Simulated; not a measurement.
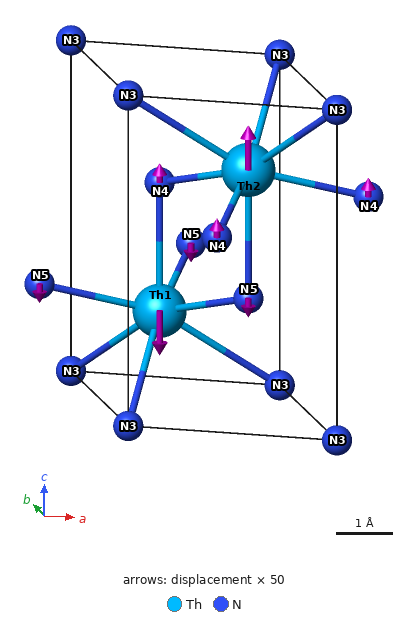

This is a relaxation of solid Th2N3 (a generated structure, set up in P-3m1) (coarse preliminary run). The starting structure is drawn; purple arrows show the displacements (the part carried along by the change of the cell is left out), magnified 50 times.

Style: ball-and-stick. Shown: the cell of the calculation, slightly off an axis.

These are results of DFT PBE, scalar-relativistic, plane waves, PAW, not measurements.

Input file:
```yaml
crystal:
  lattice:
    - [3.9057830388, -1.0e-10, 0.0]
    - [-1.9528915193, 3.3825073333, 0.0]
    - [0.0, 0.0, 6.2058439714]
  atoms:
    - { symbol: Th, position: [0.3333333333, 0.6666666667, 0.2518129245] }
    - { symbol: Th, position: [0.6666666667, 0.3333333333, 0.7481870755] }
    - { symbol: "N", position: [0.0, 0.0, 0.0] }
    - { symbol: "N", position: [0.3333333333, 0.6666666667, 0.6405531403] }
    - { symbol: "N", position: [0.6666666667, 0.3333333333, 0.3594468597] }
basis:
  ecutwfc: 420
kpoints:
  mp_grid: { grid: [6, 6, 4] }
hamiltonian:
  xc: pbe
scf:
  occupations: { method: gaussian, width: 0.1 }
output:
  forces: true
  stress: true
  eigenvalues: true
relax:
  adjacent_minimum: "off"
  f_tol: 0.03
  max_steps: 40
  cell: { stress_tol: 0.3, fix: [volume] }
```

Run as
```bash
dft run input.yaml --threads 2 --pin off --max-ram 5632MiB --backend cpu --events-out ev --progress --plain --runs-dir out
```

Q: Which element moves most?

A: Thorium: up to 0.017 Å, against 0.007 Å for nitrogen.

Q: What happened in the run?

A: The largest moves relative to the cell, 0.017 Å, are those of Th1 and Th2. Th2 goes along +c. By element the largest moves are Th 0.017 Å, N 0.007 Å. The drawn cell changes at constant volume: a = b 3.906 → 3.918 Å (+0.3 %), c 6.206 → 6.167 Å (−0.6 %). Some distances before and after: Th1–N3 2.744 → 2.734 Å, Th1–N4 2.412 → 2.422 Å, Th1–N5 2.352 → 2.360 Å. The space group stays P-3m1 (No. 164). After 1 accepted move (3 points after the start) the energy has fallen by 1.3 meV per atom. The largest force component goes from 0.35 to 0.018 eV/Å. The pressure goes from 0.22 to −0.60 GPa. The line search rejected the trial step at point 1 of the run. At 1 point the geometry stayed and the basis and grid were re-selected for the new cell (energy shift of less than 0.05 meV per atom at most each time).

Timing: the PBE fixed-volume relaxation behind this (5 atoms in its input) needed 7.2 s on 2 threads of Arm Neoverse V2, with a peak memory of 0.38 GiB. The host was shared, and the program was a development build.
